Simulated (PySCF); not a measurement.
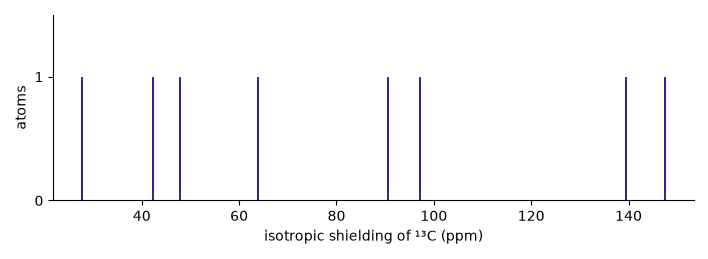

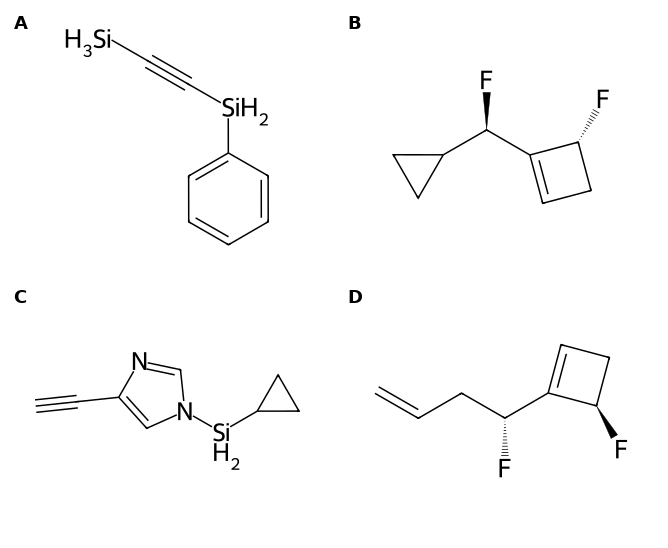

The sticks are computed shieldings of one of the molecules, for one fixed geometry (GFN2-xTB) with near-equal lines merged to their mean. Low shielding means a high chemical shift. Method: GIAO PBE0/pcSseg-1 NMR shielding, non-relativistic, gas phase (PySCF 2.14.0).

Question: Match the spectrum to a structure.

Answer: D, `C=CC[C@@H](F)C1=CC[C@H]1F`. Its 8 C atoms give lines at 27.8, 42.2, 47.9, 63.8, 90.5, 97.1, 139.5, 147.4 ppm.

The geometry is semi-empirical. Around Si such bond lengths and angles can be off by a tenth of an ångström or more and by several degrees, and values that hang on the shape move with them.

Time and hardware: 4 timed runs behind this (PBE0/pcSseg-1 NMR shielding; inputs of 20 to 21 atoms) needed 83 s to 2.1 min of wall time each, on one thread of Arm Neoverse N1. The hosts were shared, so the times are rough.
